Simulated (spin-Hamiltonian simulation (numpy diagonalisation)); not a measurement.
# Magnetometry of isolated spins: Cr³⁺

Computed from a spin Hamiltonian for Cr³⁺ in a powder, as isolated centres without exchange between them. Spin S = 3/2; g = 1.9804; D = 1420 MHz; E = 142 MHz. χ is taken as moment over field at 1 T.

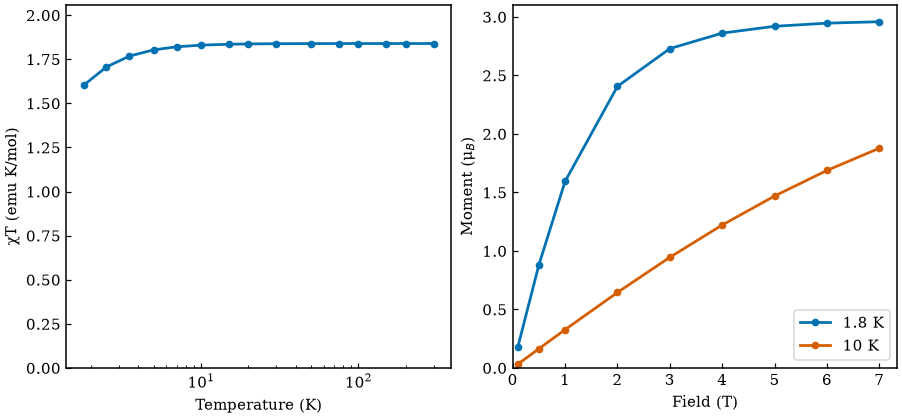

At 300 K χT is 1.839 emu K/mol, an effective moment of 3.84 μ_B. Free spins with S = 3/2 and these g values give the same: N_A μ_B² g² S(S + 1)/3k_B = 1.839. On cooling to 1.8 K it falls by 13 %. The field of 1 T used here begins to saturate the spins at such temperatures, which accounts for it. At 1.8 K and 7 T the moment is 2.96 μ_B, close to the saturation value g S = 2.97 μ_B.
